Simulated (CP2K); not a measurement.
# C2H4B2 (SMILES BB1C=C1) at PM3

Aim: the energy difference between two shapes of C2H4B2 at PM3, from 2 runs. 

Program for the calculation: CP2K 2026.2.

4 further runs of the same task are left out: 2 that didn't finish, 2 set aside as unsound or not needed.

**1. The system as given**

C2H4B2 has 8 atoms, charge 0, and is taken as a singlet. SMILES: `BB1C=C1`. Geometry: relaxed at GFN2-xTB.

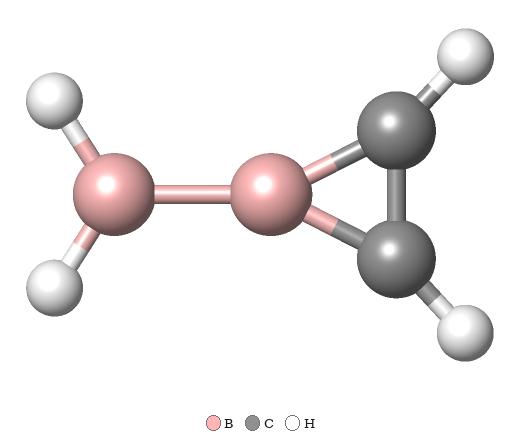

The structure, seen from a chosen angle (boron pink, carbon grey, hydrogen white).

**2. Energy and forces at PM3**

run.inp reads:

```
&GLOBAL
    PROJECT_NAME run
    RUN_TYPE ENERGY_FORCE
    PRINT_LEVEL MEDIUM
&END GLOBAL

&FORCE_EVAL
    METHOD QUICKSTEP
    &DFT
        CHARGE 0
        MULTIPLICITY 1
        &QS
            METHOD PM3
            EPS_DEFAULT 1.0E-10
            &SE
                &COULOMB
                    CUTOFF [angstrom] 50
                    RC_RANGE [angstrom] 0
                &END COULOMB
                &EXCHANGE
                    CUTOFF [angstrom] 50
                    RC_RANGE [angstrom] 0
                &END EXCHANGE
            &END SE
        &END QS
        &POISSON
            PERIODIC NONE
            POISSON_SOLVER ANALYTIC
        &END POISSON
        &SCF
            SCF_GUESS ATOMIC
            EPS_SCF 1.0E-07
            MAX_SCF 100
            ADDED_MOS 2
            &DIAGONALIZATION
                ALGORITHM STANDARD
            &END DIAGONALIZATION
            &MIXING
                METHOD DIRECT_P_MIXING
                ALPHA 0.4
            &END MIXING
        &END SCF
        &PRINT
            &MOMENTS
                PERIODIC F
                REFERENCE COM
                MAX_MOMENT 1
            &END MOMENTS
            &MO ON
                ENERGIES T
                OCCUPATION_NUMBERS T
                NDIGITS 6
                &EACH
                    QS_SCF 0
                &END EACH
                ADD_LAST NUMERIC
            &END MO
            &HIRSHFELD OFF
            &END HIRSHFELD
        &END PRINT
    &END DFT
    &SUBSYS
        &CELL
            ABC [angstrom] 11.5 13 10.6
            PERIODIC NONE
        &END CELL
        &COORD
            UNIT bohr
            B     -1.3072369     2.7974372    -1.0328298
            B     -0.0470164     0.1105301    -0.0424432
            C      1.8654620    -1.3920101     1.3784985
            C      0.0462605    -2.6988502     0.1368351
            H     -3.1251913     2.8658075    -2.3040864
            H     -0.4458053     4.7796087    -0.5296713
            H      3.4704631    -1.8212236     2.5370329
            H     -0.4569358    -4.6413185    -0.1433357
        &END COORD
        &TOPOLOGY
            &CENTER_COORDINATES
            &END CENTER_COORDINATES
        &END TOPOLOGY
    &END SUBSYS
    &PRINT
        &FORCES ON
        &END FORCES
    &END PRINT
&END FORCE_EVAL
```

Launch:

```sh
$ OMP_NUM_THREADS=1 cp2k.psmp run.inp > run.out
```

What it wrote:

```text
CP2K| version string:                                       CP2K version 2026.2
[...]
 GLOBAL| Method name                                                        CP2K
[...]
 GLOBAL| Run type                                                   ENERGY_FORCE
[...]
                             - Atoms:                                          8
[...]
                             - Spherical basis functions:                     20
[...]
 Number of electrons:                                                         18
[...]
     1 P_Mix/Diag. 0.40E+00    0.0     0.73327112       -10.1645450966 -1.02E+01
[...]
    25 DIIS/Diag.  0.82E-07    0.0     0.00000007       -15.1202656471 -4.26E-14
  *** SCF run converged in    25 steps ***
  Core-core repulsion energy [eV]:                            808.38760411730289
  Core Hamiltonian energy [eV]:                              -608.82936575345104
  Two-electron integral energy [eV]:                        -1222.00318179878082
  Electronic energy [eV]:                                   -1219.83095665284145
  Total energy [eV]:                                         -411.44335253553857
  Atomic reference energy [eV]:                               414.60020885108077
  Heat of formation [kcal/mol]:                                72.79884183083207
[...]
 SE_DIPOLE| Moment [Debye]         -0.58679792       1.26302589      -0.46953787
 SE_DIPOLE| Derivative [a.u.]       0.00000000       0.00000000       0.00000000
 ENERGY| Total FORCE_EVAL ( QS ) energy [hartree]            -15.120265647070568
 FORCES| Atomic forces [hartree/bohr]
 FORCES|   Atom     x               y               z               |f|
 FORCES|      1  7.65145716E-03 -1.61571467E-02  5.68873555E-03   1.87605943E-02
 FORCES|      2 -6.23102490E-03  1.29627105E-02 -4.61596455E-03   1.51051205E-02
 FORCES|      3 -3.57556053E-02 -2.78838048E-02 -2.43617135E-02   5.14729343E-02
 FORCES|      4  3.72497239E-02  2.44113182E-02  2.54056278E-02   5.12728028E-02
 FORCES|      5 -1.91163960E-03 -3.08075210E-03 -1.05501486E-03   3.77603706E-03
 FORCES|      6  3.11668157E-03  5.08882080E-04  2.19038876E-03   3.84323664E-03
 FORCES|      7  3.28616318E-03  8.39177710E-03  2.03841241E-03   9.23990890E-03
 FORCES|      8 -7.40575601E-03  8.47015782E-04 -5.29047161E-03   9.14066451E-03
 FORCES| Sum    -1.38777878E-16  3.46944695E-17 -1.73472348E-17
 FORCES| Total atomic force                                       1.44096954E-16
[...]
```

Run time: 1 s. Hardware: 1 thread of Intel Xeon 6975P-C (Granite Rapids), shared host; peak memory 0.18 GiB.

**3. The distorted shape at the same level**

calc.inp reads:

```
&FORCE_EVAL
  METHOD QUICKSTEP
  &DFT
    # Quickstep
    &QS
      METHOD PM3
      EPS_DEFAULT 1.0E-10
      &SE
        &COULOMB
          CUTOFF [angstrom] 50
          RC_RANGE [angstrom] 0
        &END COULOMB
        &EXCHANGE
          CUTOFF [angstrom] 50
          RC_RANGE [angstrom] 0
        &END EXCHANGE
      &END SE
    &END QS
    &POISSON
      PERIODIC NONE
      POISSON_SOLVER ANALYTIC
    &END POISSON
    # SCF settings
    &SCF
      SCF_GUESS ATOMIC
      EPS_SCF 1.0E-07
      MAX_SCF 100
      ADDED_MOS 2
      &DIAGONALIZATION
        ALGORITHM STANDARD
      &END DIAGONALIZATION
      &MIXING
        METHOD DIRECT_P_MIXING
        ALPHA 0.4
      &END MIXING
    &END SCF
    &PRINT
      &MOMENTS
        PERIODIC F
        REFERENCE COM
        MAX_MOMENT 1
      &END MOMENTS
      &MO ON
        ENERGIES T
        OCCUPATION_NUMBERS T
        NDIGITS 6
        &EACH
          QS_SCF 0
        &END EACH
        ADD_LAST NUMERIC
      &END MO
      &HIRSHFELD OFF
      &END HIRSHFELD
    &END PRINT
  &END DFT
  # structure
  &SUBSYS
    &CELL
      ABC 11.5 13 10.5
      PERIODIC NONE
    &END CELL
    &COORD
      UNIT bohr
      B     -1.2957058     2.8627121    -1.0395950
      B     -0.0853967     0.0971565     0.1518716
      C      1.8220645    -1.5949024     1.4031802
      C      0.1677850    -2.5462264     0.1005656
      H     -3.1799933     2.8853964    -2.1371669
      H     -0.6628195     4.8238585    -0.5956303
      H      3.4820131    -1.6455471     2.6539106
      H     -0.6449749    -4.6311083     0.0041366
    &END COORD
    &TOPOLOGY
      &CENTER_COORDINATES
      &END CENTER_COORDINATES
    &END TOPOLOGY
  &END SUBSYS
  &PRINT
    &FORCES ON
    &END FORCES
  &END PRINT
&END FORCE_EVAL
&GLOBAL
  PROJECT calc
  RUN_TYPE ENERGY_FORCE
  PRINT_LEVEL MEDIUM
&END GLOBAL
```

Launch:

```sh
$ OMP_NUM_THREADS=1 cp2k.psmp -i calc.inp > calc.out 2>&1
```

What it wrote:

```text
CP2K| version string:                                       CP2K version 2026.2
[...]
 GLOBAL| Method name                                                        CP2K
[...]
 GLOBAL| Run type                                                   ENERGY_FORCE
[...]
                             - Atoms:                                          8
[...]
                             - Spherical basis functions:                     20
[...]
 Number of electrons:                                                         18
[...]
     1 P_Mix/Diag. 0.40E+00    0.0     0.72591109       -10.0544519357 -1.01E+01
[...]
    28 DIIS/Diag.  0.11E-06    0.0     0.00000006       -15.0861563854 -7.11E-14
  *** SCF run converged in    28 steps ***
  Core-core repulsion energy [eV]:                            816.92186911298927
  Core Hamiltonian energy [eV]:                              -609.56273242573934
  Two-electron integral energy [eV]:                        -1235.74865802219256
  Electronic energy [eV]:                                   -1227.43706143683562
  Total energy [eV]:                                         -410.51519232384629
  Atomic reference energy [eV]:                               414.60020885108077
  Heat of formation [kcal/mol]:                                94.20272648405320
[...]
 SE_DIPOLE| Moment [Debye]         -0.74811520       1.43324389      -0.74669173
 SE_DIPOLE| Derivative [a.u.]       0.00000000       0.00000000       0.00000000
 ENERGY| Total FORCE_EVAL ( QS ) energy [hartree]            -15.086156385425333
 FORCES| Atomic forces [hartree/bohr]
 FORCES|   Atom     x               y               z               |f|
 FORCES|      1  5.45951960E-03 -6.53750466E-02  1.72432970E-02   6.78309248E-02
 FORCES|      2 -1.54021301E-02  1.00958888E-01 -2.39426795E-02   1.04896018E-01
 FORCES|      3  1.27778550E-01  8.27963063E-02  9.50125692E-02   1.79471375E-01
 FORCES|      4 -1.25870912E-01 -1.99236279E-01 -6.38927966E-02   2.44173854E-01
 FORCES|      5 -1.05272410E-02 -4.04479268E-03 -8.43702054E-03   1.40842631E-02
 FORCES|      6  1.80690385E-02  3.48050599E-02  9.31215776E-03   4.03063100E-02
 FORCES|      7 -1.26331750E-02 -8.18697805E-04 -1.02223543E-02   1.62715674E-02
 FORCES|      8  1.31263497E-02  5.09145619E-02 -1.50731731E-02   5.46972962E-02
 FORCES| Sum    -1.87350135E-16 -1.38777878E-17  2.35922393E-16
 FORCES| Total atomic force                                       3.01582562E-16
[...]
```

Run time: 1 s. Hardware: 1 thread of Intel Xeon 6975P-C (Granite Rapids), shared host; peak memory 0.19 GiB.

**4. Outcome**

Level: PM3.

| quantity | value |
| --- | --- |
| first shape: total energy | -15.12027 Eh |
| first shape: dipole moment | 1.47 D |
| first shape: HOMO energy | -10.62 eV |
| first shape: LUMO energy | 0.32 eV |
| first shape: HOMO–LUMO gap | 10.94 eV |
| first shape: heat of formation at this unrelaxed shape | 72.8 kcal/mol |
| first shape: largest force on an atom | 2.647 eV/Å |
| distorted shape: total energy | -15.08616 Eh |
| distorted shape: dipole moment | 1.78 D |
| distorted shape: HOMO energy | -10.28 eV |
| distorted shape: LUMO energy | 0.41 eV |
| distorted shape: HOMO–LUMO gap | 10.69 eV |
| distorted shape: heat of formation at this unrelaxed shape | 94.2 kcal/mol |
| distorted shape: largest force on an atom | 12.556 eV/Å |
| energy change with the atoms displaced | 0.928 eV |

What this shows: With the atoms displaced the energy rises by 0.93 eV (89.6 kJ/mol). The first shape isn't relaxed at this level, so the change isn't measured from a minimum. The largest force (first shape) is 2.65 eV/Å: the shape isn't a stationary point for this species at this level.
